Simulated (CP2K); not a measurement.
**BSnGeH5F2 (SMILES F[B](F)[SnH2][GeH3]) at AM1**

Aim: the vertical electron affinity of BSnGeH5F2 at AM1, from 2 runs. 

The results are computed with CP2K 2026.2.

4 further runs of the same task are left out: 2 that didn't finish, 2 set aside as unsound or not needed.

### 1 The system as given

The species is BSnGeH5F2 (10 atoms), meant as a singlet with charge 0. As SMILES, `F[B](F)[SnH2][GeH3]`. Geometry: a rough force-field guess.

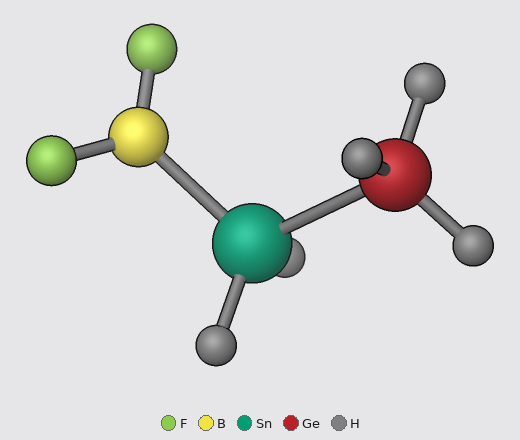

Viewed from a chosen angle; fluorine green, boron yellow, tin teal, germanium red, hydrogen grey.

### 2 The energy at AM1

The input, calc.inp:

```
&global
 project calc
 run_type ENERGY
 print_level MEDIUM
&end global

&force_eval
 method QS
 &dft
  &qs
   method AM1
   eps_default 1.0E-10
   &se
    &coulomb
     cutoff [angstrom] 50
     rc_range [angstrom] 0
    &end coulomb
    &exchange
     cutoff [angstrom] 50
     rc_range [angstrom] 0
    &end exchange
   &end se
  &end qs
  &poisson
   periodic NONE
   poisson_solver ANALYTIC
  &end poisson
  &scf
   scf_guess ATOMIC
   eps_scf 1.0E-06
   max_scf 150
   added_mos 8
   &diagonalization
    algorithm STANDARD
   &end diagonalization
   &mixing
    method DIRECT_P_MIXING
    alpha 0.4
   &end mixing
  &end scf
  &print
   &moments
    periodic F
    reference COM
    max_moment 1
   &end moments
   &mo ON
    energies T
    occupation_numbers T
    ndigits 6
    &each
     qs_scf 0
    &end each
    add_last NUMERIC
   &end mo
   &hirshfeld OFF
   &end hirshfeld
  &end print
 &end dft
 &subsys
  &cell
   abc 20.2 20 21.4
   periodic NONE
  &end cell
  &coord
   F      8.021300    11.200450    12.556700
   B      9.406700    11.111950    12.586900
   F     10.157300    11.984950    13.424400
   Sn    10.496000     9.604150    11.328600
   Ge     9.886200    10.049250     8.819500
   H      9.844600     8.015050    11.766800
   H     12.178700     9.685650    11.589100
   H      8.389600    10.002950     8.613800
   H     10.400000    11.485550     8.496600
   H     10.585600     8.994450     7.975600
  &end coord
 &end subsys
&end force_eval
```

On the command line:

```
$ OMP_NUM_THREADS=1 cp2k.psmp -i calc.inp > calc.out 2>&1
```

Output, cut to the lines that bear on the results:

```text
CP2K| version string:                                       CP2K version 2026.2
[...]
 GLOBAL| Method name                                                        CP2K
[...]
 GLOBAL| Run type                                                         ENERGY
[...]
                             - Atoms:                                         10
[...]
                             - Spherical basis functions:                     25
[...]
 Number of electrons:                                                         30
[...]
     1 P_Mix/Diag. 0.40E+00    0.0     0.84922723       -41.8330713577 -4.18E+01
[...]
    20 DIIS/Diag.  0.14E-06    0.0     0.00000023       -46.8334147417 -3.55E-13
  *** SCF run converged in    20 steps ***
  Core-core repulsion energy [eV]:                           1751.29614136592227
  Core Hamiltonian energy [eV]:                             -2077.04968614943755
  Two-electron integral energy [eV]:                        -1897.29696213223201
  Electronic energy [eV]:                                   -3025.69816721555389
  Total energy [eV]:                                        -1274.40202584963140
  Atomic reference energy [eV]:                              1270.50936220773497
  Heat of formation [kcal/mol]:                               -89.76696321966571
[...]
 SE_DIPOLE| Moment [Debye]         -1.25475278       1.53429576       0.13593228
 SE_DIPOLE| Derivative [a.u.]       0.00000000       0.00000000       0.00000000
 ENERGY| Total FORCE_EVAL ( QS ) energy [hartree]            -46.833414741697439
[...]
```

It took 1.1 s on 1 thread of Intel Xeon 6975P-C (Granite Rapids), shared host; peak memory 0.18 GiB.

### 3 The doublet anion at the same level

The input, mol.inp:

```
&GLOBAL
    PROJECT mol
    RUN_TYPE ENERGY
    PRINT_LEVEL MEDIUM
&END

&FORCE_EVAL
    METHOD QS
    &DFT
        CHARGE -1
        MULTIPLICITY 2
        UNRESTRICTED_KOHN_SHAM T
        ! Quickstep
        &QS
            METHOD AM1
            EPS_DEFAULT 1.0E-10
            &SE
                &COULOMB
                    CUTOFF [angstrom] 50
                    RC_RANGE [angstrom] 0
                &END
                &EXCHANGE
                    CUTOFF [angstrom] 50
                    RC_RANGE [angstrom] 0
                &END
            &END
        &END
        &POISSON
            PERIODIC NONE
            POISSON_SOLVER ANALYTIC
        &END
        &SCF
            SCF_GUESS ATOMIC
            EPS_SCF 1.0E-06
            MAX_SCF 50
            &OT
                MINIMIZER DIIS
                PRECONDITIONER FULL_ALL
            &END
            &OUTER_SCF
                EPS_SCF 1.0E-06
                MAX_SCF 8
            &END
        &END
        &PRINT
            &MOMENTS
                PERIODIC F
                REFERENCE COM
                MAX_MOMENT 1
            &END
            &MO_CUBES
                NLUMO 1
                NHOMO -1
                WRITE_CUBE F
            &END
            &HIRSHFELD OFF
            &END
        &END
    &END
    &SUBSYS
        ! vacuum box
        &CELL
            ABC 20.2 20 21.4
            PERIODIC NONE
        &END
        &COORD
            F      8.021300    11.200450    12.556700
            B      9.406700    11.111950    12.586900
            F     10.157300    11.984950    13.424400
            Sn    10.496000     9.604150    11.328600
            Ge     9.886200    10.049250     8.819500
            H      9.844600     8.015050    11.766800
            H     12.178700     9.685650    11.589100
            H      8.389600    10.002950     8.613800
            H     10.400000    11.485550     8.496600
            H     10.585600     8.994450     7.975600
        &END
    &END
&END
```

On the command line:

```
$ OMP_NUM_THREADS=1 cp2k.psmp -i mol.inp > mol.out 2>&1
```

Output, cut to the lines that bear on the results:

```text
CP2K| version string:                                       CP2K version 2026.2
[...]
 GLOBAL| Method name                                                        CP2K
[...]
 GLOBAL| Run type                                                         ENERGY
[...]
                             - Atoms:                                         10
[...]
                             - Spherical basis functions:                     25
[...]
 Number of electrons:                                                         16
[...]
     1 OT DIIS     0.15E+00    0.0     0.17490105       -41.8275578239 -4.18E+01
[...]
    10 OT DIIS     0.15E+00    0.0     0.00000093       -46.9271027346 -1.82E-09
  *** SCF run converged in    10 steps ***
  Core-core repulsion energy [eV]:                           1751.29614136592227
  Core Hamiltonian energy [eV]:                             -2107.35637024848938
  Two-electron integral energy [eV]:                        -1841.78235380903743
  Electronic energy [eV]:                                   -3028.24754715300833
  Total energy [eV]:                                        -1276.95140578708583
  Atomic reference energy [eV]:                              1270.50936220773497
  Heat of formation [kcal/mol]:                              -148.55706586694603
[...]
 SE_DIPOLE| Moment [Debye]         -0.94583169       1.04425227      -0.66385195
 SE_DIPOLE| Derivative [a.u.]       0.00000000       0.00000000       0.00000000
 *** WARNING in qs_scf_post_se.F:140 :: Printing of MO cube files not ***
 *** implemented for Semi-Empirical method.                           ***
 ENERGY| Total FORCE_EVAL ( QS ) energy [hartree]            -46.927102734593845
[...]
```

Run time: 1.7 s. Hardware: 1 thread of Intel Xeon 6975P-C (Granite Rapids), shared host; peak memory 0.19 GiB.

### 4 Results

Level: AM1.

| quantity | value |
| --- | --- |
| singlet BSnGeH5F2: total energy | -46.83341 Eh |
| singlet BSnGeH5F2: dipole moment | 1.99 D |
| singlet BSnGeH5F2: HOMO energy | -10.21 eV |
| singlet BSnGeH5F2: LUMO energy | -2.04 eV |
| singlet BSnGeH5F2: HOMO–LUMO gap | 8.17 eV |
| singlet BSnGeH5F2: heat of formation | -89.8 kcal/mol |
| doublet anion: total energy | -46.92710 Eh |
| doublet anion: heat of formation | -148.6 kcal/mol |
| vertical electron affinity (to the doublet anion) | 2.549 eV |

In words: At fixed nuclei the extra electron is bound by 2.55 eV (246 kJ/mol). A minimal valence basis can't be trusted even for the sign of an electron affinity.
